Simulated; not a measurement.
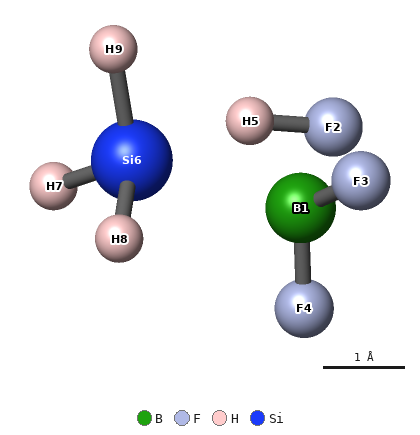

**Figure 1.** The input geometry (ball-and-stick view, seen at a tilt; atoms are numbered from 1 in the order of the input).

# BSiH$_{4}$F$_{3}$: molecular dynamics (part 1 of 3)

The run: molecular dynamics of BSiH$_{4}$F$_{3}$. Method and program: UKS B3LYP-D4/def2-SVP.

It belongs to a series of runs on one base structure; here: dynamics from the highest image of the converged band. Figures and captions count atoms from 1; the log counts them from 0 in places.

**The input**
```yaml
crystal:
  periodic: [false, false, false]
  atoms:
    - { symbol: B, position_ang: [-0.406455, 0.411023, -0.935053] }
    - { symbol: F, position_ang: [0.952318, 1.310403, -1.204718] }
    - { symbol: F, position_ang: [-0.489153, -0.492521, -1.910969] }
    - { symbol: F, position_ang: [-1.415863, 1.258146, -0.737086] }
    - { symbol: H, position_ang: [0.929114, 0.681791, -0.286221] }
    - { symbol: Si, position_ang: [0.11891, -0.583664, 0.966485] }
    - { symbol: H, position_ang: [0.240566, 0.294166, 2.163987] }
    - { symbol: H, position_ang: [-1.174788, -1.32136, 1.018435] }
    - { symbol: H, position_ang: [1.245351, -1.557984, 0.925039] }
magnetization:
  spin_polarized: true
basis:
  gaussian: { orbitals: def2-SVP }
hamiltonian:
  xc: b3lyp
  dispersion: d4
md:
  timestep: 0.5
  n_steps: 200
  ensemble: nve
  temperature: 100.0
  initial_velocities: maxwell_boltzmann
  seed: 10548
```

Run as:
```bash
dft run input.yaml --threads 2 --pin off --max-ram 3072MiB --backend cpu --events-out ev --progress --plain --runs-dir out
```

**Output**
```
Engine: dft, aarch64-unknown-linux-gnu
Functional definition: B3LYP
  parameter a0 = 0.2
  parameter ax = 0.72
  parameter ac = 0.81
  exchange = (1 - a0 - ax)*slater_x + ax*b88_x + a0*exact_x
  correlation = (1 - ac)*vwn_rpa_c + ac*lyp_c
979 factors; integrals over basis functions are off by at most 2.9e-4 eV
mean field evaluation 1: about -16760.3277 eV, gradient 2.9e1 eV
mean field evaluation 2: about -16757.6201 eV, gradient 4.3e1 eV
mean field evaluation 4: about -16762.8094 eV, gradient 1.1e0 eV
mean field evaluation 8: about -16762.8460 eV, gradient 1.2e-2 eV
mean field -16762.84600226 eV, -616.0232283179 hartree, gradient 7.7e-5 eV, S^2 0.000000; 0 other end points of the search recorded, 0 dependent functions left out
the calculation of the forces begins
reference -16762.84623099 eV, -616.0232367235 hartree; 25, 25 occupied and 69, 69 virtual orbitals, 979 factors
md step     0: t =     0.00 fs  T =   100.0 K  F+E_penalty+E_count = -16763.08786683 eV  E_kin = 0.090482 eV  conserved = -16762.99738483 eV  (27 SCF iters)
these checks for a lower state are left out or cut short: starts, cluster_reference, orbital_swaps, neighbouring_geometries, increment
979 factors; integrals over basis functions are off by at most 3.0e-4 eV
mean field evaluation 16: about -16762.8118 eV, gradient 3.9e-1 eV
mean field -16762.84431405 eV, -616.0231662774 hartree, gradient 2.2e-5 eV, S^2 0.000000; 0 other end points of the search recorded, 0 dependent functions left out
the calculation of the forces begins
reference -16762.84454284 eV, -616.0231746851 hartree; 25, 25 occupied and 69, 69 virtual orbitals, 979 factors
md step     1: t =     0.50 fs  T =    98.1 K  F+E_penalty+E_count = -16763.08610164 eV  E_kin = 0.088735 eV  conserved = -16762.99736644 eV  (26 SCF iters)
[... from here on the SCF iterations and repeated set-up lines of each step are left out, up to the last step ...]
md step     2: t =     1.00 fs  T =    92.6 K  F+E_penalty+E_count = -16763.08111617 eV  E_kin = 0.083800 eV  conserved = -16762.99731641 eV  (26 SCF iters)
md step     3: t =     1.50 fs  T =    84.5 K  F+E_penalty+E_count = -16763.07370065 eV  E_kin = 0.076457 eV  conserved = -16762.99724370 eV  (26 SCF iters)
md step     4: t =     2.00 fs  T =    75.0 K  F+E_penalty+E_count = -16763.06501071 eV  E_kin = 0.067850 eV  conserved = -16762.99716048 eV  (26 SCF iters)
md step     5: t =     2.50 fs  T =    65.5 K  F+E_penalty+E_count = -16763.05637007 eV  E_kin = 0.059290 eV  conserved = -16762.99708052 eV  (26 SCF iters)
md step     6: t =     3.00 fs  T =    57.5 K  F+E_penalty+E_count = -16763.04904412 eV  E_kin = 0.052026 eV  conserved = -16762.99701815 eV  (26 SCF iters)
md step     7: t =     3.50 fs  T =    52.0 K  F+E_penalty+E_count = -16763.04402002 eV  E_kin = 0.047036 eV  conserved = -16762.99698398 eV  (26 SCF iters)
md step     8: t =     4.00 fs  T =    49.6 K  F+E_penalty+E_count = -16763.04183992 eV  E_kin = 0.044856 eV  conserved = -16762.99698343 eV  (26 SCF iters)
md step     9: t =     4.50 fs  T =    50.3 K  F+E_penalty+E_count = -16763.04251701 eV  E_kin = 0.045502 eV  conserved = -16762.99701510 eV  (26 SCF iters)
md step    10: t =     5.00 fs  T =    53.6 K  F+E_penalty+E_count = -16763.04555260 eV  E_kin = 0.048480 eV  conserved = -16762.99707223 eV  (26 SCF iters)
md step    11: t =     5.50 fs  T =    58.5 K  F+E_penalty+E_count = -16763.05004386 eV  E_kin = 0.052900 eV  conserved = -16762.99714372 eV  (26 SCF iters)
md step    12: t =     6.00 fs  T =    63.7 K  F+E_penalty+E_count = -16763.05485830 eV  E_kin = 0.057641 eV  conserved = -16762.99721688 eV  (26 SCF iters)
md step    13: t =     6.50 fs  T =    68.0 K  F+E_penalty+E_count = -16763.05883627 eV  E_kin = 0.061558 eV  conserved = -16762.99727867 eV  (26 SCF iters)
md step    14: t =     7.00 fs  T =    70.4 K  F+E_penalty+E_count = -16763.06099037 eV  E_kin = 0.063671 eV  conserved = -16762.99731964 eV  (26 SCF iters)
md step    15: t =     7.50 fs  T =    70.0 K  F+E_penalty+E_count = -16763.06066676 eV  E_kin = 0.063334 eV  conserved = -16762.99733326 eV  (26 SCF iters)
md step    16: t =     8.00 fs  T =    66.7 K  F+E_penalty+E_count = -16763.05765489 eV  E_kin = 0.060339 eV  conserved = -16762.99731616 eV  (26 SCF iters)
md step    17: t =     8.50 fs  T =    60.7 K  F+E_penalty+E_count = -16763.05223514 eV  E_kin = 0.054965 eV  conserved = -16762.99727036 eV  (26 SCF iters)
md step    18: t =     9.00 fs  T =    53.0 K  F+E_penalty+E_count = -16763.04515104 eV  E_kin = 0.047950 eV  conserved = -16762.99720090 eV  (26 SCF iters)
md step    19: t =     9.50 fs  T =    44.6 K  F+E_penalty+E_count = -16763.03751332 eV  E_kin = 0.040395 eV  conserved = -16762.99711871 eV  (26 SCF iters)
md step    20: t =    10.00 fs  T =    37.1 K  F+E_penalty+E_count = -16763.03063090 eV  E_kin = 0.033594 eV  conserved = -16762.99703723 eV  (29 SCF iters)
md step    21: t =    10.50 fs  T =    31.9 K  F+E_penalty+E_count = -16763.02579655 eV  E_kin = 0.028826 eV  conserved = -16762.99697069 eV  (26 SCF iters)
md step    22: t =    11.00 fs  T =    30.0 K  F+E_penalty+E_count = -16763.02406009 eV  E_kin = 0.027128 eV  conserved = -16762.99693193 eV  (26 SCF iters)
md step    23: t =    11.50 fs  T =    32.2 K  F+E_penalty+E_count = -16763.02603345 eV  E_kin = 0.029105 eV  conserved = -16762.99692799 eV  (26 SCF iters)
md step    24: t =    12.00 fs  T =    38.5 K  F+E_penalty+E_count = -16763.03177933 eV  E_kin = 0.034820 eV  conserved = -16762.99695937 eV  (26 SCF iters)
md step    25: t =    12.50 fs  T =    48.4 K  F+E_penalty+E_count = -16763.04080933 eV  E_kin = 0.043792 eV  conserved = -16762.99701775 eV  (26 SCF iters)
md step    26: t =    13.00 fs  T =    60.9 K  F+E_penalty+E_count = -16763.05220444 eV  E_kin = 0.055114 eV  conserved = -16762.99709013 eV  (27 SCF iters)
md step    27: t =    13.50 fs  T =    74.8 K  F+E_penalty+E_count = -16763.06482452 eV  E_kin = 0.067665 eV  conserved = -16762.99715935 eV  (27 SCF iters)
md step    28: t =    14.00 fs  T =    88.8 K  F+E_penalty+E_count = -16763.07757250 eV  E_kin = 0.080362 eV  conserved = -16762.99721027 eV  (27 SCF iters)
md step    29: t =    14.50 fs  T =   102.1 K  F+E_penalty+E_count = -16763.08964883 eV  E_kin = 0.092420 eV  conserved = -16762.99722890 eV  (33 SCF iters)
md step    30: t =    15.00 fs  T =   114.4 K  F+E_penalty+E_count = -16763.10076354 eV  E_kin = 0.103556 eV  conserved = -16762.99720753 eV  (32 SCF iters)
md step    31: t =    15.50 fs  T =   126.1 K  F+E_penalty+E_count = -16763.11126268 eV  E_kin = 0.114118 eV  conserved = -16762.99714460 eV  (32 SCF iters)
md step    32: t =    16.00 fs  T =   138.3 K  F+E_penalty+E_count = -16763.12215774 eV  E_kin = 0.125113 eV  conserved = -16762.99704497 eV  (32 SCF iters)
md step    33: t =    16.50 fs  T =   152.7 K  F+E_penalty+E_count = -16763.13505322 eV  E_kin = 0.138135 eV  conserved = -16762.99691841 eV  (32 SCF iters)
md step    34: t =    17.00 fs  T =   171.5 K  F+E_penalty+E_count = -16763.15198597 eV  E_kin = 0.155205 eV  conserved = -16762.99678118 eV  (32 SCF iters, 3 dispersion substeps)
md step    35: t =    17.50 fs  T =   197.3 K  F+E_penalty+E_count = -16763.17518502 eV  E_kin = 0.178534 eV  conserved = -16762.99665101 eV  (32 SCF iters, 3 dispersion substeps)
md step    36: t =    18.00 fs  T =   232.4 K  F+E_penalty+E_count = -16763.20679118 eV  E_kin = 0.210243 eV  conserved = -16762.99654860 eV  (32 SCF iters, 3 dispersion substeps)
md step    37: t =    18.50 fs  T =   278.6 K  F+E_penalty+E_count = -16763.24855269 eV  E_kin = 0.252058 eV  conserved = -16762.99649474 eV  (32 SCF iters, 3 dispersion substeps)
md step    38: t =    19.00 fs  T =   337.1 K  F+E_penalty+E_count = -16763.30152473 eV  E_kin = 0.305015 eV  conserved = -16762.99650928 eV  (31 SCF iters, 3 dispersion substeps)
md step    39: t =    19.50 fs  T =   408.0 K  F+E_penalty+E_count = -16763.36578382 eV  E_kin = 0.369171 eV  conserved = -16762.99661270 eV  (31 SCF iters, 3 dispersion substeps)
md step    40: t =    20.00 fs  T =   490.0 K  F+E_penalty+E_count = -16763.44015476 eV  E_kin = 0.443330 eV  conserved = -16762.99682428 eV  (30 SCF iters, 3 dispersion substeps)
md step    41: t =    20.50 fs  T =   580.0 K  F+E_penalty+E_count = -16763.52196928 eV  E_kin = 0.524812 eV  conserved = -16762.99715705 eV  (31 SCF iters, 3 dispersion substeps)
md step    42: t =    21.00 fs  T =   673.4 K  F+E_penalty+E_count = -16763.60693074 eV  E_kin = 0.609322 eV  conserved = -16762.99760826 eV  (31 SCF iters, 3 dispersion substeps)
md step    43: t =    21.50 fs  T =   763.8 K  F+E_penalty+E_count = -16763.68925064 eV  E_kin = 0.691115 eV  conserved = -16762.99813594 eV  (30 SCF iters, 3 dispersion substeps)
md step    44: t =    22.00 fs  T =   844.0 K  F+E_penalty+E_count = -16763.76235156 eV  E_kin = 0.763711 eV  conserved = -16762.99864063 eV  (30 SCF iters, 3 dispersion substeps)
md step    45: t =    22.50 fs  T =   907.9 K  F+E_penalty+E_count = -16763.82041411 eV  E_kin = 0.821458 eV  conserved = -16762.99895593 eV  (30 SCF iters, 3 dispersion substeps)
md step    46: t =    23.00 fs  T =   952.6 K  F+E_penalty+E_count = -16763.86081392 eV  E_kin = 0.861924 eV  conserved = -16762.99889013 eV  (29 SCF iters, 3 dispersion substeps)
md step    47: t =    23.50 fs  T =   981.9 K  F+E_penalty+E_count = -16763.88677619 eV  E_kin = 0.888439 eV  conserved = -16762.99833690 eV  (29 SCF iters, 3 dispersion substeps)
md step    48: t =    24.00 fs  T =  1007.0 K  F+E_penalty+E_count = -16763.90860360 eV  E_kin = 0.911185 eV  conserved = -16762.99741859 eV  (29 SCF iters, 3 dispersion substeps)
md step    49: t =    24.50 fs  T =  1044.3 K  F+E_penalty+E_count = -16763.94145540 eV  E_kin = 0.944906 eV  conserved = -16762.99654957 eV  (29 SCF iters, 3 dispersion substeps)
md step    50: t =    25.00 fs  T =  1108.2 K  F+E_penalty+E_count = -16763.99902821 eV  E_kin = 1.002765 eV  conserved = -16762.99626307 eV  (29 SCF iters, 3 dispersion substeps)
md step    51: t =    25.50 fs  T =  1203.4 K  F+E_penalty+E_count = -16764.08575611 eV  E_kin = 1.088896 eV  conserved = -16762.99686002 eV  (29 SCF iters, 3 dispersion substeps)
md step    52: t =    26.00 fs  T =  1320.1 K  F+E_penalty+E_count = -16764.19257383 eV  E_kin = 1.194413 eV  conserved = -16762.99816109 eV  (29 SCF iters, 3 dispersion substeps)
md step    53: t =    26.50 fs  T =  1436.9 K  F+E_penalty+E_count = -16764.29971116 eV  E_kin = 1.300101 eV  conserved = -16762.99960994 eV  (29 SCF iters, 3 dispersion substeps)
md step    54: t =    27.00 fs  T =  1530.1 K  F+E_penalty+E_count = -16764.38505066 eV  E_kin = 1.384428 eV  conserved = -16763.00062298 eV  (29 SCF iters, 3 dispersion substeps)
md step    55: t =    27.50 fs  T =  1582.8 K  F+E_penalty+E_count = -16764.43301301 eV  E_kin = 1.432131 eV  conserved = -16763.00088240 eV  (29 SCF iters, 3 dispersion substeps)
md step    56: t =    28.00 fs  T =  1590.6 K  F+E_penalty+E_count = -16764.43960263 eV  E_kin = 1.439200 eV  conserved = -16763.00040284 eV  (29 SCF iters, 3 dispersion substeps)
md step    57: t =    28.50 fs  T =  1561.6 K  F+E_penalty+E_count = -16764.41237552 eV  E_kin = 1.412931 eV  conserved = -16762.99944467 eV  (29 SCF iters, 3 dispersion substeps)
md step    58: t =    29.00 fs  T =  1512.1 K  F+E_penalty+E_count = -16764.36652562 eV  E_kin = 1.368153 eV  conserved = -16762.99837261 eV  (29 SCF iters, 3 dispersion substeps)
md step    59: t =    29.50 fs  T =  1460.7 K  F+E_penalty+E_count = -16764.31920946 eV  E_kin = 1.321686 eV  conserved = -16762.99752386 eV  (29 SCF iters, 3 dispersion substeps)
md step    60: t =    30.00 fs  T =  1422.5 K  F+E_penalty+E_count = -16764.28422574 eV  E_kin = 1.287127 eV  conserved = -16762.99709921 eV  (29 SCF iters, 3 dispersion substeps)
md step    61: t =    30.50 fs  T =  1405.4 K  F+E_penalty+E_count = -16764.26873940 eV  E_kin = 1.271619 eV  conserved = -16762.99712019 eV  (27 SCF iters, 3 dispersion substeps)
md step    62: t =    31.00 fs  T =  1409.5 K  F+E_penalty+E_count = -16764.27276313 eV  E_kin = 1.275299 eV  conserved = -16762.99746383 eV  (29 SCF iters, 3 dispersion substeps)
md step    63: t =    31.50 fs  T =  1429.0 K  F+E_penalty+E_count = -16764.29094366 eV  E_kin = 1.293000 eV  conserved = -16762.99794370 eV  (29 SCF iters, 3 dispersion substeps)
md step    64: t =    32.00 fs  T =  1455.7 K  F+E_penalty+E_count = -16764.31551963 eV  E_kin = 1.317149 eV  conserved = -16762.99837032 eV  (29 SCF iters, 3 dispersion substeps)
md step    65: t =    32.50 fs  T =  1482.0 K  F+E_penalty+E_count = -16764.33951200 eV  E_kin = 1.340933 eV  conserved = -16762.99857889 eV  (29 SCF iters, 3 dispersion substeps)
md step    66: t =    33.00 fs  T =  1504.5 K  F+E_penalty+E_count = -16764.35974860 eV  E_kin = 1.361304 eV  conserved = -16762.99844457 eV  (29 SCF iters, 3 dispersion substeps)
md step    67: t =    33.50 fs  T =  1526.4 K  F+E_penalty+E_count = -16764.37908201 eV  E_kin = 1.381118 eV  conserved = -16762.99796413 eV  (29 SCF iters, 3 dispersion substeps)
md step    68: t =    34.00 fs  T =  1555.8 K  F+E_penalty+E_count = -16764.40495921 eV  E_kin = 1.407682 eV  conserved = -16762.99727712 eV  (28 SCF iters, 3 dispersion substeps)
md step    69: t =    34.50 fs  T =  1602.1 K  F+E_penalty+E_count = -16764.44625902 eV  E_kin = 1.449629 eV  conserved = -16762.99662996 eV  (29 SCF iters, 3 dispersion substeps)
md step    70: t =    35.00 fs  T =  1675.0 K  F+E_penalty+E_count = -16764.51197933 eV  E_kin = 1.515555 eV  conserved = -16762.99642460 eV  (29 SCF iters, 3 dispersion substeps)
md step    71: t =    35.50 fs  T =  1777.6 K  F+E_penalty+E_count = -16764.60533122 eV  E_kin = 1.608427 eV  conserved = -16762.99690383 eV  (29 SCF iters, 3 dispersion substeps)
md step    72: t =    36.00 fs  T =  1902.1 K  F+E_penalty+E_count = -16764.71903650 eV  E_kin = 1.721091 eV  conserved = -16762.99794552 eV  (30 SCF iters, 3 dispersion substeps)
md step    73: t =    36.50 fs  T =  2031.1 K  F+E_penalty+E_count = -16764.83692574 eV  E_kin = 1.837782 eV  conserved = -16762.99914351 eV  (30 SCF iters, 3 dispersion substeps)
md step    74: t =    37.00 fs  T =  2144.0 K  F+E_penalty+E_count = -16764.94002524 eV  E_kin = 1.939960 eV  conserved = -16763.00006497 eV  (29 SCF iters, 3 dispersion substeps)
md step    75: t =    37.50 fs  T =  2224.4 K  F+E_penalty+E_count = -16765.01318745 eV  E_kin = 2.012723 eV  conserved = -16763.00046456 eV  (28 SCF iters, 3 dispersion substeps)
md step    76: t =    38.00 fs  T =  2264.2 K  F+E_penalty+E_count = -16765.04904537 eV  E_kin = 2.048713 eV  conserved = -16763.00033243 eV  (29 SCF iters, 3 dispersion substeps)
md step    77: t =    38.50 fs  T =  2264.1 K  F+E_penalty+E_count = -16765.04843923 eV  E_kin = 2.048624 eV  conserved = -16762.99981486 eV  (30 SCF iters, 3 dispersion substeps)
md step    78: t =    39.00 fs  T =  2231.7 K  F+E_penalty+E_count = -16765.01839935 eV  E_kin = 2.019295 eV  conserved = -16762.99910420 eV  (30 SCF iters, 3 dispersion substeps)
md step    79: t =    39.50 fs  T =  2178.2 K  F+E_penalty+E_count = -16764.96928460 eV  E_kin = 1.970919 eV  conserved = -16762.99836579 eV  (30 SCF iters, 3 dispersion substeps)
md step    80: t =    40.00 fs  T =  2115.9 K  F+E_penalty+E_count = -16764.91220229 eV  E_kin = 1.914491 eV  conserved = -16762.99771167 eV  (27 SCF iters, 3 dispersion substeps)
md step    81: t =    40.50 fs  T =  2055.6 K  F+E_penalty+E_count = -16764.85717233 eV  E_kin = 1.859967 eV  conserved = -16762.99720578 eV  (30 SCF iters, 3 dispersion substeps)
md step    82: t =    41.00 fs  T =  2006.1 K  F+E_penalty+E_count = -16764.81204667 eV  E_kin = 1.815175 eV  conserved = -16762.99687162 eV  (30 SCF iters, 3 dispersion substeps)
md step    83: t =    41.50 fs  T =  1973.1 K  F+E_penalty+E_count = -16764.78204673 eV  E_kin = 1.785340 eV  conserved = -16762.99670714 eV  (30 SCF iters, 3 dispersion substeps)
md step    84: t =    42.00 fs  T =  1959.6 K  F+E_penalty+E_count = -16764.76973392 eV  E_kin = 1.773040 eV  conserved = -16762.99669386 eV  (30 SCF iters, 3 dispersion substeps)
md step    85: t =    42.50 fs  T =  1965.5 K  F+E_penalty+E_count = -16764.77526426 eV  E_kin = 1.778461 eV  conserved = -16762.99680363 eV  (30 SCF iters, 3 dispersion substeps)
md step    86: t =    43.00 fs  T =  1989.1 K  F+E_penalty+E_count = -16764.79680540 eV  E_kin = 1.799799 eV  conserved = -16762.99700666 eV  (30 SCF iters, 3 dispersion substeps)
md step    87: t =    43.50 fs  T =  2026.6 K  F+E_penalty+E_count = -16764.83101484 eV  E_kin = 1.833744 eV  conserved = -16762.99727106 eV  (30 SCF iters, 3 dispersion substeps)
md step    88: t =    44.00 fs  T =  2073.3 K  F+E_penalty+E_count = -16764.87353919 eV  E_kin = 1.875971 eV  conserved = -16762.99756785 eV  (29 SCF iters, 3 dispersion substeps)
md step    89: t =    44.50 fs  T =  2123.8 K  F+E_penalty+E_count = -16764.91950362 eV  E_kin = 1.921636 eV  conserved = -16762.99786737 eV  (29 SCF iters, 3 dispersion substeps)
md step    90: t =    45.00 fs  T =  2172.7 K  F+E_penalty+E_count = -16764.96402013 eV  E_kin = 1.965884 eV  conserved = -16762.99813631 eV  (30 SCF iters, 3 dispersion substeps)
```

Time and hardware: the B3LYP-D4/def2-SVP dynamics run behind this (9 atoms in its input) needed 9.5 min (wall time) on 2 threads of Arm Neoverse V2, with a peak memory of 0.26 GiB. The host was shared, and the program was a development build.
